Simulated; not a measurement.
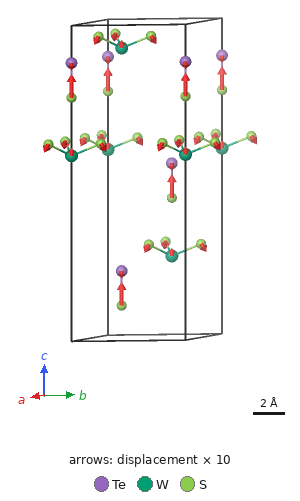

This is a relaxation of crystalline TeWS₄ (a generated structure, set up in R3m). The starting structure is drawn; red arrows show the displacements (the part carried along by the change of the cell is left out), magnified 10 times.

Style: ball-and-stick. Shown: the conventional cell (3 times the calculation's cell), from a free direction. Lengths and directions refer to the drawn axes.

Theory: DFT PBE, scalar-relativistic, plane waves, PAW. Set-up: plane-wave cutoff 420 eV; k-point mesh 6 × 6 × 6; occupations gaussian; smearing width 0.1 eV; no spin polarisation; cell and atoms relaxed; force threshold 0.01 eV/Å; at most 80 steps.

### Atoms of which element are displaced furthest, and by how much?

Sulfur: up to 0.16 Å, against 0.05 Å for tungsten.

### Describe the change and its energy.

The largest move relative to the cell is that of an S atom, 0.16 Å along +c. Largest moves by element: S 0.16 Å, W 0.05 Å, Te 0.05 Å. The drawn cell changes as follows: a = b 7.560 → 7.451 Å (−1.4 %), c 20.532 → 22.413 Å (+9.2 %); the volume changes by +6.0 %. The space group stays R3m (No. 160). After 6 accepted moves (7 points after the start) the energy has fallen by 33.1 meV per cell of the calculation. Largest force component: 0.017 eV/Å at the start, 0.0026 eV/Å at the end. Pressure: 0.13 GPa at the start and 0.00 GPa at the end. The SCF was repeated once at an unchanged geometry on a basis and grid sized afresh for the cell, which shifted the energy by 1.5 meV per cell of the calculation at most.

Limits of the set-up: layers or molecules are held without a dispersion correction, so their spacing is unreliable.

Timing: the PBE cell relaxation behind this (6 atoms in its input) took 1.9 min (wall time) on one thread of AMD EPYC 9R45 (Zen 5), with a peak memory of 0.79 GiB. Command: `dft run input.yaml --threads 1 --pin off --max-ram 2560MiB --backend cpu --events-out ev --progress --plain --runs-dir out`. The host was shared, so the time is rough. The program was a development build.
